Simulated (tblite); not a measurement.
# CH$_{9}$NSi$_{3}$: geometry relaxation (part 1 of 2)

System: CH$_{9}$NSi$_{3}$, multiplicity 3, SMILES C[Si]N([SiH3])[SiH3].
Method: GFN2-xTB geometry optimisation, gas phase (tblite 0.8.0).

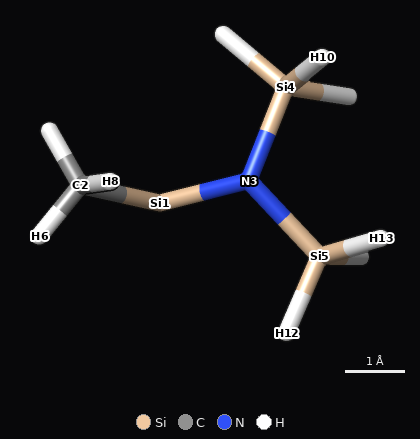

Fig. 1: The starting structure (stick view, seen at a tilt; atoms are numbered from 1 in the order of the input). Bond lengths as drawn: C–H 1.09 to 1.14 Å, C–Si 1.89 Å, H–Si 1.47 to 1.49 Å and N–Si 1.76 to 1.78 Å.

### Input
```
{"job": {"kind": "relax", "xc": "GFN2-xTB", "basis": "xTB"}, "charge": 0, "multiplicity": 3}
Si     0.901385    -0.471384     1.102452
C      2.577983    -0.286867     0.260541
N     -0.312277    -0.052740    -0.105697
Si    -0.946456     1.598576     0.067404
Si    -1.578134    -1.282622    -0.314412
H      3.219216    -1.186612     0.431912
H      3.094927     0.627833     0.531981
H      2.375712    -0.234753    -0.856368
H      0.004369     2.464776     0.776283
H     -1.166598     2.080786    -1.321816
H     -2.262421     1.522886     0.714822
H     -1.012235    -2.630576    -0.454071
H     -2.280502    -0.972230    -1.589580
H     -2.610914    -1.206674     0.728868
```

The first line tells a small driver script what to run in tblite; the rest is the geometry in Å.

Machine: 1 CPU thread, shared host.

Run as:
```bash
OMP_NUM_THREADS=1 python <driver script> task.json out
```

### Log
```
step      E/eV     max force
  0    -401.61177    1.880
  1    -401.71491    0.977
  2    -401.75819    0.622
  3    -401.77974    0.472
  4    -401.81859    0.390
  5    -401.83373    0.331
  6    -401.84619    0.337
  7    -401.85723    0.293
  8    -401.86637    0.219
  9    -401.87285    0.256
 10    -401.87994    0.224
 11    -401.88921    0.276
 12    -401.90006    0.308
 13    -401.90928    0.210
 14    -401.91441    0.128
 15    -401.91687    0.148
 16    -401.91955    0.137
 17    -401.92260    0.155
 18    -401.92504    0.120
 19    -401.92666    0.127
 20    -401.92779    0.110
 21    -401.92885    0.073
 22    -401.92998    0.079
 23    -401.93098    0.077
 24    -401.93176    0.083
 25    -401.93239    0.066
 26    -401.93305    0.068
 27    -401.93388    0.081
 28    -401.93483    0.079
 29    -401.93564    0.072
 30    -401.93620    0.065
 31    -401.93661    0.049
 32    -401.93706    0.067
 33    -401.93769    0.085
 34    -401.93861    0.103
 35    -401.93972    0.125
 36    -401.94077    0.113
 37    -401.94160    0.094
 38    -401.94243    0.098
 39    -401.94367    0.120
 40    -401.94530    0.129
 41    -401.94670    0.094
 42    -401.94740    0.047
 43    -401.94771    0.037
 44    -401.94799    0.051
 45    -401.94858    0.090
 46    -401.94959    0.124
 47    -401.95087    0.123
 48    -401.95181    0.074
 49    -401.95225    0.065
 50    -401.95255    0.054
 51    -401.95291    0.052
 52    -401.95396    0.064
 53    -401.95476    0.082
 54    -401.95578    0.102
 55    -401.95678    0.095
 56    -401.95781    0.076
 57    -401.95872    0.063
 58    -401.95962    0.067
 59    -401.96058    0.070
 60    -401.96149    0.092
 61    -401.96151    0.192
 62    -401.96314    0.092
 63    -401.96415    0.088
 64    -401.96611    0.085
 65    -401.96762    0.093
 66    -401.96916    0.099
 67    -401.97027    0.101
 68    -401.97118    0.123
 69    -401.97254    0.093
 70    -401.97488    0.100
 71    -401.97624    0.093
 72    -401.97691    0.091
 73    -401.97745    0.063
 74    -401.97821    0.066
 75    -401.97888    0.070
 76    -401.97966    0.085
 77    -401.98053    0.092
 78    -401.98157    0.086
 79    -401.98268    0.108
 80    -401.98401    0.103
 81    -401.98497    0.091
 82    -401.98597    0.082
 83    -401.98661    0.058
 84    -401.98713    0.074
 85    -401.98758    0.060
 86    -401.98809    0.042
 87    -401.98859    0.045
 88    -401.98882    0.047
 89    -401.98899    0.032
 90    -401.98909    0.020
 91    -401.98916    0.019
 92    -401.98921    0.020
 93    -401.98929    0.028
 94    -401.98941    0.032
 95    -401.98958    0.036
 96    -401.98975    0.027
 97    -401.98988    0.022
 98    -401.98997    0.020
 99    -401.99004    0.021
100    -401.99013    0.025
101    -401.99025    0.033
102    -401.99040    0.035
103    -401.99058    0.033
104    -401.99080    0.040
105    -401.99111    0.047
106    -401.99158    0.052
107    -401.99216    0.067
108    -401.99262    0.048
109    -401.99295    0.033
110    -401.99314    0.030
111    -401.99336    0.033
112    -401.99358    0.044
113    -401.99389    0.048
114    -401.99416    0.041
115    -401.99436    0.036
116    -401.99450    0.036
117    -401.99462    0.033
118    -401.99474    0.030
119    -401.99488    0.031
120    -401.99504    0.031
121    -401.99525    0.036
122    -401.99548    0.047
123    -401.99575    0.051
124    -401.99608    0.046
125    -401.99646    0.046
126    -401.99681    0.041
127    -401.99703    0.039
128    -401.99717    0.033
129    -401.99727    0.034
130    -401.99737    0.032
131    -401.99745    0.025
132    -401.99751    0.019
133    -401.99754    0.017
134    -401.99758    0.021
135    -401.99761    0.017
136    -401.99764    0.010
137    -401.99767    0.013
138    -401.99770    0.016
139    -401.99773    0.017
140    -401.99776    0.015
141    -401.99779    0.010
142    -401.99782    0.016
143    -401.99786    0.020
144    -401.99790    0.021
145    -401.99797    0.024
146    -401.99806    0.028
147    -401.99821    0.030
148    -401.99840    0.036
149    -401.99856    0.028
150    -401.99872    0.031
151    -401.99886    0.038
152    -401.99907    0.056
153    -401.99943    0.076
154    -402.00000    0.069
155    -402.00041    0.057
156    -402.00067    0.096
157    -402.00108    0.064
158    -402.00136    0.052
159    -402.00172    0.048
160    -402.00180    0.039
161    -402.00190    0.021
162    -402.00200    0.024
163    -402.00214    0.021
164    -402.00227    0.028
165    -402.00233    0.024
166    -402.00239    0.015
167    -402.00245    0.012
168    -402.00246    0.015
169    -402.00248    0.012
170    -402.00250    0.009
171    -402.00253    0.013
172    -402.00254    0.011
173    -402.00255    0.008
```

### Trajectory as extended XYZ (Å, eV, eV/Å), 26 frames, from step=0 to step=173
```
14
Properties=species:S:1:pos:R:3:forces:R:3 step=0 energy=-401.61177
Si    0.9014   -0.4714    1.1025   -0.4230  -0.2180   0.2270
C     2.5780   -0.2869    0.2605    0.7830  -0.6840  -1.5660
N    -0.3123   -0.0527   -0.1057   -1.2140   0.1340   0.5480
Si   -0.9465    1.5986    0.0674    0.0200  -0.2880  -0.7160
Si   -1.5781   -1.2826   -0.3144    0.1160   0.2700  -0.6580
H     3.2192   -1.1866    0.4319   -0.3890   0.9800  -0.0600
H     3.0949    0.6278    0.5320    0.1270  -0.1840   0.0880
H     2.3757   -0.2348   -0.8564    0.2490  -0.0860   1.2720
H     0.0044    2.4648    0.7763   -0.0820  -0.2130  -0.0830
H    -1.1666    2.0808   -1.3218    0.0920  -0.0840   0.3320
H    -2.2624    1.5229    0.7148    0.1750   0.1260   0.1060
H    -1.0122   -2.6306   -0.4541    0.1290   0.2880   0.1740
H    -2.2805   -0.9722   -1.5896    0.2090   0.0220   0.2650
H    -2.6109   -1.2067    0.7289    0.2090  -0.0630   0.0710
14
Properties=species:S:1:pos:R:3:forces:R:3 step=7 energy=-401.85723
Si    0.8860   -0.5190    1.0917    0.0780  -0.0820   0.0730
C     2.5877   -0.2983    0.2251    0.2600  -0.0190  -0.1340
N    -0.4414   -0.0560    0.0371   -0.0320   0.0410  -0.1010
Si   -0.9818    1.5998    0.0245   -0.0400  -0.0150  -0.0360
Si   -1.6152   -1.2816   -0.3610    0.0260   0.0680  -0.0420
H     3.2452   -1.1381    0.4307   -0.0880  -0.0030  -0.0270
H     3.1164    0.5999    0.5387   -0.1660   0.0040  -0.0370
H     2.4039   -0.2467   -0.8478    0.0670   0.0030   0.1360
H    -0.0037    2.4007    0.7445    0.1390   0.0300  -0.0020
H    -1.1537    2.0826   -1.3489    0.0150  -0.1020   0.0370
H    -2.2460    1.5810    0.7451   -0.1950   0.1910   0.0390
H    -0.9492   -2.5753   -0.4189    0.1040   0.0190  -0.0380
H    -2.2736   -0.9384   -1.6263    0.0620   0.0050   0.0580
H    -2.5706   -1.2403    0.7379   -0.2320  -0.1380   0.0740
14
Properties=species:S:1:pos:R:3:forces:R:3 step=14 energy=-401.91441
Si    0.8977   -0.5698    1.0620   -0.0270   0.0280  -0.0100
C     2.6123   -0.3123    0.2118   -0.0700   0.0110  -0.0510
N    -0.4925   -0.0446    0.1027    0.0120  -0.0110   0.1050
Si   -1.0212    1.6110    0.0517    0.0740   0.0120   0.0340
Si   -1.6376   -1.2754   -0.3362    0.0450  -0.0410   0.0310
H     3.2743   -1.1453    0.4242   -0.0080   0.1120   0.0390
H     3.0751    0.6142    0.5362    0.0520  -0.0540   0.0290
H     2.4541   -0.2545   -0.8599   -0.0140  -0.0320  -0.0370
H     0.0443    2.3615    0.7006    0.0500   0.0980   0.0660
H    -1.1459    2.0150   -1.3467   -0.0500  -0.0220  -0.0620
H    -2.3020    1.7463    0.7499    0.0490   0.0350  -0.0260
H    -0.8652   -2.5046   -0.4280    0.0140  -0.1150  -0.0410
H    -2.2396   -0.9137   -1.6149   -0.0750   0.0270  -0.0440
H    -2.6497   -1.3573    0.7188   -0.0530  -0.0470  -0.0330
14
Properties=species:S:1:pos:R:3:forces:R:3 step=21 energy=-401.92885
Si    0.9003   -0.5744    1.0641   -0.0440   0.0380  -0.0190
C     2.6072   -0.3068    0.1997   -0.0420  -0.0090   0.0390
N    -0.5178   -0.0454    0.1497    0.0300  -0.0240   0.0540
Si   -1.0013    1.6262    0.0629    0.0050  -0.0610   0.0310
Si   -1.6364   -1.2912   -0.3316    0.0210   0.0140   0.0400
H     3.2762   -1.1253    0.4355    0.0060  -0.0170  -0.0070
H     3.0720    0.6145    0.5334    0.0000   0.0520  -0.0520
H     2.4606   -0.2649   -0.8753   -0.0090   0.0020   0.0310
H     0.0688    2.3872    0.7069   -0.0290  -0.0090  -0.0320
H    -1.1563    1.9793   -1.3484    0.0390   0.0070  -0.0300
H    -2.2881    1.8073    0.7398    0.0520   0.0150   0.0260
H    -0.8508   -2.5173   -0.4507   -0.0350   0.0140  -0.0200
H    -2.2468   -0.9050   -1.6016   -0.0220   0.0140  -0.0510
H    -2.6835   -1.4136    0.6880    0.0290  -0.0360  -0.0110
14
Properties=species:S:1:pos:R:3:forces:R:3 step=28 energy=-401.93483
Si    0.9020   -0.5643    1.0827   -0.0440  -0.0150   0.0500
C     2.5973   -0.2985    0.2052    0.0100   0.0060  -0.0180
N    -0.5306   -0.0558    0.1867   -0.0210  -0.0090  -0.0370
Si   -0.9913    1.6182    0.0658   -0.0020   0.0420   0.0270
Si   -1.6405   -1.2933   -0.3352   -0.0350  -0.0530   0.0220
H     3.2726   -1.1095    0.4449    0.0350  -0.0280   0.0310
H     3.0634    0.6331    0.5048   -0.0010   0.0620   0.0230
H     2.4460   -0.2766   -0.8679   -0.0530  -0.0200  -0.0550
H     0.0767    2.3952    0.6900    0.0390  -0.0200  -0.0110
H    -1.1303    1.9545   -1.3520    0.0070  -0.0120  -0.0150
H    -2.2595    1.8481    0.7589   -0.0040  -0.0200  -0.0010
H    -0.8594   -2.5198   -0.4814    0.0070   0.0270  -0.0180
H    -2.2511   -0.8926   -1.6052    0.0190   0.0220   0.0240
H    -2.6913   -1.4685    0.6751    0.0440   0.0170  -0.0240
14
Properties=species:S:1:pos:R:3:forces:R:3 step=35 energy=-401.93972
Si    0.8841   -0.5569    1.1081    0.1130  -0.0420   0.0340
C     2.5781   -0.2890    0.2100   -0.0410   0.0070   0.0140
N    -0.5461   -0.0635    0.2040    0.0560   0.0120  -0.0080
Si   -0.9772    1.6165    0.0709    0.0100   0.0410  -0.0300
Si   -1.6407   -1.3034   -0.3379   -0.0160   0.0100  -0.0250
H     3.2752   -1.0803    0.4642   -0.0500   0.0220   0.0020
H     3.0333    0.6616    0.4764   -0.0710  -0.0250  -0.0230
H     2.3984   -0.3044   -0.8611    0.0220  -0.0050   0.0230
H     0.1193    2.3802    0.6673   -0.0170  -0.0300  -0.0090
H    -1.1048    1.9262   -1.3564   -0.0270   0.0100   0.0350
H    -2.2368    1.8635    0.7751    0.0200   0.0060  -0.0250
H    -0.8497   -2.5163   -0.5254    0.0160   0.0060  -0.0060
H    -2.2465   -0.8603   -1.5952   -0.0130  -0.0050   0.0090
H    -2.6824   -1.5035    0.6723   -0.0010  -0.0070   0.0080
14
Properties=species:S:1:pos:R:3:forces:R:3 step=42 energy=-401.94740
Si    0.8734   -0.5810    1.1698   -0.0290  -0.0060  -0.0370
C     2.5230   -0.2772    0.2184    0.0150  -0.0240   0.0080
N    -0.5311   -0.0760    0.2309   -0.0240   0.0010  -0.0220
Si   -0.9378    1.6072    0.0689    0.0080  -0.0210  -0.0100
Si   -1.6239   -1.3023   -0.3431    0.0110   0.0130  -0.0230
H     3.2587   -1.0188    0.5045    0.0360   0.0270   0.0010
H     2.9265    0.7109    0.4191   -0.0230  -0.0120   0.0050
H     2.3277   -0.3618   -0.8465   -0.0040  -0.0220   0.0190
H     0.1945    2.3371    0.6313    0.0010   0.0450   0.0140
H    -1.0972    1.8971   -1.3569    0.0010   0.0140  -0.0090
H    -2.1850    1.8917    0.7771    0.0050   0.0180   0.0270
H    -0.8184   -2.4931   -0.6002    0.0030  -0.0030   0.0030
H    -2.2533   -0.8062   -1.5684   -0.0120  -0.0180   0.0020
H    -2.6529   -1.5573    0.6675    0.0120  -0.0110   0.0220
14
Properties=species:S:1:pos:R:3:forces:R:3 step=49 energy=-401.95225
Si    0.8508   -0.6170    1.1849   -0.0330  -0.0070  -0.0080
C     2.4918   -0.2858    0.2321    0.0030   0.0220  -0.0130
N    -0.5255   -0.0791    0.2206   -0.0110   0.0280   0.0030
Si   -0.9073    1.6107    0.0648   -0.0180   0.0150   0.0110
Si   -1.6172   -1.3051   -0.3567    0.0220   0.0010   0.0150
H     3.2829   -0.9591    0.5397   -0.0430   0.0090   0.0240
H     2.8233    0.7367    0.3860    0.0120  -0.0050  -0.0160
H     2.2861   -0.4283   -0.8245    0.0620  -0.0190  -0.0060
H     0.2305    2.3471    0.6141    0.0040  -0.0180  -0.0190
H    -1.0927    1.8958   -1.3598    0.0160   0.0070   0.0140
H    -2.1325    1.9295    0.7994    0.0020  -0.0140   0.0120
H    -0.7961   -2.4775   -0.6500   -0.0070  -0.0070  -0.0200
H    -2.2794   -0.7918   -1.5566   -0.0210  -0.0190   0.0060
H    -2.6108   -1.6058    0.6782    0.0130   0.0050  -0.0030
14
Properties=species:S:1:pos:R:3:forces:R:3 step=56 energy=-401.95781
Si    0.8186   -0.6499    1.1658    0.0380   0.0560  -0.0050
C     2.4677   -0.2907    0.2377    0.0400  -0.0070  -0.0050
N    -0.5290   -0.0620    0.1962    0.0070  -0.0260  -0.0150
Si   -0.8977    1.6316    0.0659   -0.0040   0.0030   0.0130
Si   -1.6038   -1.3071   -0.3698   -0.0520  -0.0430   0.0340
H     3.2745   -0.9094    0.6093    0.0000  -0.0010   0.0520
H     2.7463    0.7535    0.3504   -0.0100  -0.0320  -0.0280
H     2.3200   -0.5025   -0.8174    0.0120   0.0140   0.0100
H     0.2598    2.3560    0.5936   -0.0130  -0.0330  -0.0040
H    -1.0842    1.9228   -1.3570   -0.0330   0.0150   0.0240
H    -2.1014    1.9436    0.8409    0.0220   0.0000  -0.0380
H    -0.7837   -2.4716   -0.7025    0.0000   0.0400  -0.0190
H    -2.3292   -0.8142   -1.5399   -0.0160   0.0270  -0.0190
H    -2.5538   -1.6297    0.6993    0.0080  -0.0120   0.0000
14
Properties=species:S:1:pos:R:3:forces:R:3 step=63 energy=-401.96415
Si    0.7956   -0.6582    1.1595   -0.0030   0.0050   0.0190
C     2.4479   -0.2971    0.2441    0.0080   0.0280   0.0240
N    -0.5497   -0.0629    0.1943    0.0290  -0.0140  -0.0150
Si   -0.8790    1.6373    0.0695    0.0000   0.0040  -0.0270
Si   -1.6106   -1.3166   -0.3802   -0.0270   0.0110  -0.0150
H     3.2663   -0.8330    0.7092    0.0030   0.0270  -0.0500
H     2.6511    0.7693    0.2802    0.0520  -0.0200  -0.0110
H     2.3551   -0.5924   -0.7980    0.0370  -0.0450   0.0660
H     0.3102    2.3336    0.5578    0.0200  -0.0100   0.0240
H    -1.0902    1.9375   -1.3450   -0.0470   0.0120  -0.0360
H    -2.0489    1.9926    0.8693   -0.0400  -0.0020   0.0140
H    -0.7584   -2.4320   -0.7914   -0.0180   0.0090  -0.0140
H    -2.3839   -0.8043   -1.5144   -0.0110   0.0110   0.0420
H    -2.5015   -1.7034    0.7174   -0.0030  -0.0160  -0.0190
14
Properties=species:S:1:pos:R:3:forces:R:3 step=70 energy=-401.97488
Si    0.7817   -0.6342    1.1311    0.0050  -0.0470   0.0360
C     2.4652   -0.3016    0.2651    0.0060   0.0050   0.0120
N    -0.5546   -0.0576    0.1432   -0.0170   0.0370   0.0120
Si   -0.8819    1.6472    0.0580   -0.0250   0.0130  -0.0220
Si   -1.6284   -1.3195   -0.3911    0.0090   0.0690  -0.0710
H     3.2715   -0.7616    0.8199    0.0450   0.0100   0.0280
H     2.6388    0.7687    0.2016    0.0220  -0.0140  -0.0010
H     2.4508   -0.7096   -0.7402   -0.0070  -0.0200  -0.0290
H     0.3326    2.3056    0.5426   -0.0180   0.0170  -0.0240
H    -1.1446    1.9931   -1.3396   -0.0120  -0.0180   0.0070
H    -2.0260    2.0007    0.8994   -0.0070  -0.0210   0.0020
H    -0.7750   -2.3944   -0.8859    0.0270  -0.0580  -0.0230
H    -2.4771   -0.8029   -1.4675   -0.0110   0.0330   0.0400
H    -2.4489   -1.7635    0.7357   -0.0170  -0.0070   0.0320
```

Cost: the GFN2-xTB geometry optimisation behind this (14 atoms in its input) took 3.4 s on one thread of Arm Neoverse V2. The machine was shared with other jobs, which can slow a run.
